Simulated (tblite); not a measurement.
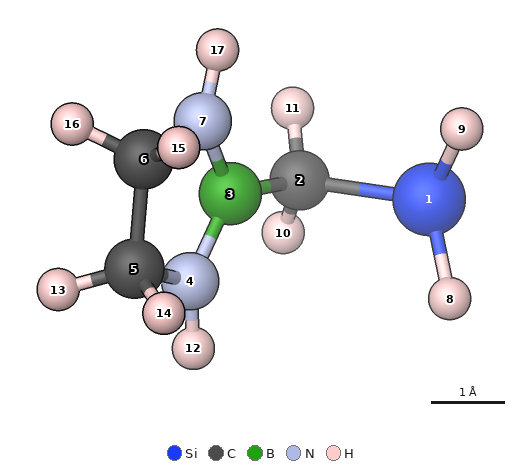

Fig. 1: The structure as given in the input (ball-and-stick view, seen at a tilt; atoms are numbered from 1 in the order of the input).

## C$_{3}$H$_{10}$BN$_{2}$Si: frequency calculation

The run: frequency calculation of C$_{3}$H$_{10}$BN$_{2}$Si, multiplicity 2, SMILES [SiH2]CB1NCCN1. Method and program: GFN2-xTB harmonic vibrations, gas phase (tblite 0.8.0).

It belongs to a series of runs on one base structure; here: H removed from Si.

### The input
```
{"job": {"kind": "ir", "xc": "GFN2-xTB", "basis": "xTB"}, "charge": 0, "multiplicity": 2}
Si     2.799123    -0.600469     0.904417
C      1.662531    -0.778653    -0.603905
B      0.241211    -0.230164    -0.207622
N     -0.800835    -0.954772     0.400257
C     -1.947293    -0.126264     0.705970
C     -1.530991     1.285003     0.239410
N     -0.198653     1.103783    -0.295448
H      2.419663    -1.448706     2.033415
H      3.008575     0.779833     1.337932
H      1.618919    -1.827010    -0.897821
H      2.084088    -0.228793    -1.444892
H     -0.865050    -1.930424     0.625472
H     -2.842947    -0.472971     0.172686
H     -2.170935    -0.140798     1.781245
H     -1.528428     1.996197     1.076836
H     -2.219018     1.671014    -0.525026
H      0.263041     1.915225    -0.663372
```

The first line tells a small driver script what to run in tblite; the rest is the geometry in Å.

Run on 1 CPU thread, shared host.

Launched with:
```bash
OMP_NUM_THREADS=1 python <driver script> task.json out
```

### What the program printed
```
mode    cm-1     km/mol
  1      36.9      0.01
  2      82.1      0.28
  3      82.4      0.18
  4     117.9      0.10
  5     196.3     11.84
  6     249.5      0.00
  7     370.5      0.64
  8     447.0    151.82
  9     477.5     23.95
 10     499.9      5.83
 11     515.1     27.83
 12     593.7     23.39
 13     676.3      2.51
 14     744.4     33.05
 15     745.2     13.63
 16     779.8    276.57
 17     852.9     27.24
 18     864.7      1.35
 19     974.4      0.02
 20    1007.5     51.86
 21    1071.1      4.02
 22    1088.2      0.01
 23    1111.8     23.26
 24    1136.7     65.36
 25    1171.3      4.72
 26    1175.4      4.14
 27    1205.5      0.03
 28    1229.5     28.00
 29    1277.4     54.57
 30    1294.1    196.45
 31    1397.4    174.92
 32    1434.1    204.18
 33    1470.9      8.45
 34    1493.5      3.63
 35    1511.2      0.87
 36    2252.3    161.48
 37    2261.2    587.02
 38    2838.6      0.26
 39    2858.5    150.27
 40    2887.3     50.05
 41    2899.0    147.12
 42    2983.1     53.20
 43    2993.2     32.29
 44    3521.6      1.48
 45    3525.2      6.05
```

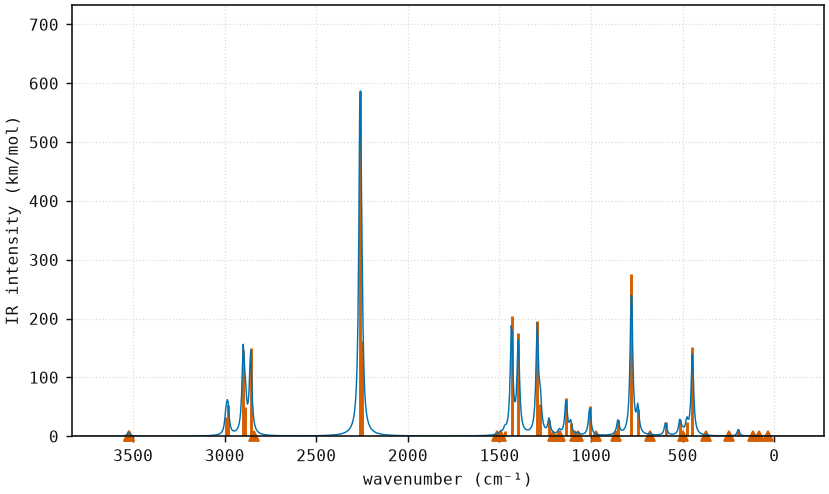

Fig. 2: Harmonic infrared spectrum, unscaled: sticks (degenerate modes added up, dark ones marked on the axis) with a Lorentzian envelope of 16 cm⁻¹ full width, scaled to the tallest stick. 45 modes from 37 to 3525 cm⁻¹, none imaginary. The strongest line is at 2261 cm⁻¹ (587 km/mol).

### Key numbers

- outcome: converged
- total energy: −552.7640 eV
- zero-point energy: 83.4900 kcal/mol
- peak memory: 0.18 GiB

Time and hardware: the GFN2-xTB harmonic vibrations run behind this (17 atoms in its input) took 0.44 s of wall time on one thread of Arm Neoverse V2. The machine was shared with other jobs, which can slow a run.
